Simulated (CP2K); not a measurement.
**GaCl2F (SMILES [F][Ga]([Cl])[Cl]): PM3**

Aim: the energy difference between two shapes of GaCl2F at PM3, from 2 runs. 

The results are computed with CP2K 2026.2.

3 further runs of the same task are left out: 1 that didn't finish, 2 set aside as unsound or not needed.

### Step 1. The structure to begin with

GaCl2F: 4 atoms, total charge 0, spin state singlet. SMILES: `[F][Ga]([Cl])[Cl]`. Geometry: a GFN2-xTB relaxation, a rough one for these elements and not checked as a minimum.

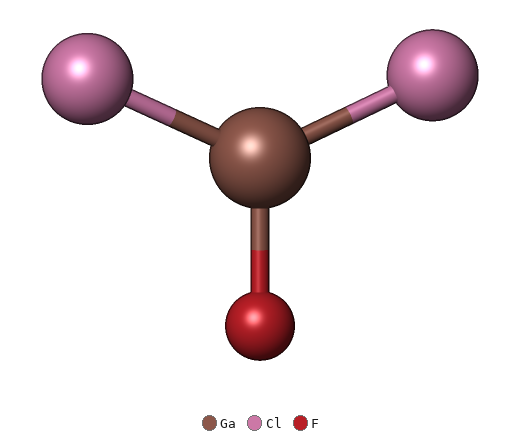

Viewed from a chosen angle; gallium brown, chlorine pink, fluorine red.

### Step 2. The energy at PM3

The input, molecule.inp:

```
&FORCE_EVAL
   METHOD QUICKSTEP
   &DFT
      CHARGE 0
      MULTIPLICITY 1
      &QS
         METHOD PM3
         EPS_DEFAULT 1.0E-10
         &SE
            &COULOMB
               CUTOFF [angstrom] 50
               RC_RANGE [angstrom] 0
            &END COULOMB
            &EXCHANGE
               CUTOFF [angstrom] 50
               RC_RANGE [angstrom] 0
            &END EXCHANGE
         &END SE
      &END QS
      &POISSON
         PERIODIC NONE
         POISSON_SOLVER ANALYTIC
      &END POISSON
      &SCF
         SCF_GUESS ATOMIC
         EPS_SCF 1.0E-07
         MAX_SCF 100
         ADDED_MOS 2
         &DIAGONALIZATION
            ALGORITHM STANDARD
         &END DIAGONALIZATION
         &MIXING
            METHOD DIRECT_P_MIXING
            ALPHA 0.4
         &END MIXING
      &END SCF
      # extra output
      &PRINT
         &MOMENTS
            PERIODIC F
            REFERENCE COM
            MAX_MOMENT 1
         &END MOMENTS
         &MO ON
            ENERGIES T
            OCCUPATION_NUMBERS T
            NDIGITS 6
            &EACH
               QS_SCF 0
            &END EACH
            ADD_LAST NUMERIC
         &END MO
         &HIRSHFELD OFF
         &END HIRSHFELD
      &END PRINT
   &END DFT
   &SUBSYS
      # box in angstrom
      &CELL
         ABC [angstrom] 15.3 15.2 12
         PERIODIC NONE
      &END CELL
      &COORD
         Ga     7.213665     7.508895     6.000795
         Cl     9.276315     7.271845     6.015275
         Cl     6.023685     9.209595     5.984725
         F      6.309475     5.990405     6.001675
      &END COORD
   &END SUBSYS
&END FORCE_EVAL
&GLOBAL
   PROJECT molecule
   RUN_TYPE ENERGY
   PRINT_LEVEL MEDIUM
&END GLOBAL
```

The run is started by

```console
OMP_NUM_THREADS=1 cp2k.psmp -i molecule.inp -o molecule.out
```

Output:

```text
CP2K| version string:                                       CP2K version 2026.2
[...]
 GLOBAL| Method name                                                        CP2K
[...]
 GLOBAL| Run type                                                         ENERGY
[...]
                             - Atoms:                                          4
[...]
                             - Spherical basis functions:                     16
[...]
 Number of electrons:                                                         24
[...]
     1 P_Mix/Diag. 0.40E+00    0.0     0.62025749       -39.5383704025 -3.95E+01
[...]
    25 DIIS/Diag.  0.47E-07    0.0     0.00000004       -41.7580486732 -6.39E-14
  *** SCF run converged in    25 steps ***
  Core-core repulsion energy [eV]:                            972.26066610752071
  Core Hamiltonian energy [eV]:                             -1833.61921552754211
  Two-electron integral energy [eV]:                         -549.87148425603129
  Electronic energy [eV]:                                   -2108.55495765555770
  Total energy [eV]:                                        -1136.29429154803688
  Atomic reference energy [eV]:                              1131.40450062133732
  Heat of formation [kcal/mol]:                              -112.76126648720016
[...]
 SE_DIPOLE| Moment [Debye]         -0.46052259      -0.77750680      -0.00060691
 SE_DIPOLE| Derivative [a.u.]       0.00000000       0.00000000       0.00000000
 ENERGY| Total FORCE_EVAL ( QS ) energy [hartree]            -41.758048673230519
[...]
```

Wall time 0.91 s (1 thread of Intel Xeon Platinum 8375C at 2.90GHz (Ice Lake), shared host); peak memory 0.19 GiB.

### Step 3. The distorted shape, same level

The input, molecule.inp:

```
&GLOBAL
    PROJECT molecule
    RUN_TYPE ENERGY
    PRINT_LEVEL MEDIUM
&END GLOBAL

&FORCE_EVAL
    METHOD Quickstep
    &DFT
        CHARGE 0
        MULTIPLICITY 1
        &QS
            METHOD PM3
            EPS_DEFAULT 1.0E-10
            &SE
                &COULOMB
                    CUTOFF [angstrom] 50
                    RC_RANGE [angstrom] 0
                &END COULOMB
                &EXCHANGE
                    CUTOFF [angstrom] 50
                    RC_RANGE [angstrom] 0
                &END EXCHANGE
            &END SE
        &END QS
        &POISSON
            PERIODIC NONE
            POISSON_SOLVER ANALYTIC
        &END POISSON
        &SCF
            SCF_GUESS ATOMIC
            EPS_SCF 1.0E-07
            MAX_SCF 100
            ADDED_MOS 2
            &DIAGONALIZATION
                ALGORITHM STANDARD
            &END DIAGONALIZATION
            &MIXING
                METHOD DIRECT_P_MIXING
                ALPHA 0.4
            &END MIXING
        &END SCF
        &PRINT
            &MOMENTS
                PERIODIC F
                REFERENCE COM
                MAX_MOMENT 1
            &END MOMENTS
            &MO ON
                ENERGIES T
                OCCUPATION_NUMBERS T
                NDIGITS 6
                &EACH
                    QS_SCF 0
                &END EACH
                ADD_LAST NUMERIC
            &END MO
            &HIRSHFELD OFF
            &END HIRSHFELD
        &END PRINT
    &END DFT
    &SUBSYS
        &CELL
            ABC [angstrom] 15.4 15.2 12.1
            PERIODIC NONE
        &END CELL
        &COORD
            Ga     7.249989     7.533214     6.035430
            Cl     9.392527     7.238710     6.093536
            Cl     6.007473     9.198932     6.006464
            F      6.394905     6.001068     6.087488
        &END COORD
    &END SUBSYS
&END FORCE_EVAL
```

The run is started by

```console
OMP_NUM_THREADS=1 cp2k.psmp -i molecule.inp > molecule.out 2>&1
```

Output:

```text
CP2K| version string:                                       CP2K version 2026.2
[...]
 GLOBAL| Method name                                                        CP2K
[...]
 GLOBAL| Run type                                                         ENERGY
[...]
                             - Atoms:                                          4
[...]
                             - Spherical basis functions:                     16
[...]
 Number of electrons:                                                         24
[...]
     1 P_Mix/Diag. 0.40E+00    0.0     0.62176140       -39.5489218534 -3.95E+01
[...]
    25 DIIS/Diag.  0.68E-07    0.0     0.00000006       -41.7566664558 -7.82E-14
  *** SCF run converged in    25 steps ***
  Core-core repulsion energy [eV]:                            963.09764840112427
  Core Hamiltonian energy [eV]:                             -1832.90577029950146
  Two-electron integral energy [eV]:                         -532.89711520228877
  Electronic energy [eV]:                                   -2099.35432790064579
  Total energy [eV]:                                        -1136.25667949952140
  Atomic reference energy [eV]:                              1131.40450062133732
  Heat of formation [kcal/mol]:                              -111.89391197463274
[...]
 SE_DIPOLE| Moment [Debye]         -0.21684854      -0.98442502       0.14159348
 SE_DIPOLE| Derivative [a.u.]       0.00000000       0.00000000       0.00000000
 ENERGY| Total FORCE_EVAL ( QS ) energy [hartree]            -41.756666455820564
[...]
```

It took 0.93 s on 1 thread of Intel Xeon Platinum 8375C at 2.90GHz (Ice Lake), shared host; peak memory 0.19 GiB.

### Step 4. Summary of results

At PM3:

```
                              quantity            value
             first shape: total energy     -41.75805 Eh
            first shape: dipole moment           0.90 D
              first shape: HOMO energy        -11.57 eV
              first shape: LUMO energy         -3.77 eV
            first shape: HOMO–LUMO gap          7.80 eV
        first shape: heat of formation  -112.8 kcal/mol
         distorted shape: total energy     -41.75667 Eh
        distorted shape: dipole moment           1.02 D
          distorted shape: HOMO energy        -11.45 eV
          distorted shape: LUMO energy         -3.87 eV
        distorted shape: HOMO–LUMO gap          7.58 eV
    distorted shape: heat of formation  -111.9 kcal/mol
energy change with the atoms displaced         0.038 eV
```

What this shows: With the atoms displaced the energy rises by 0.04 eV (0.9 kcal/mol). The first shape isn't relaxed at this level, so the change isn't measured from a minimum.
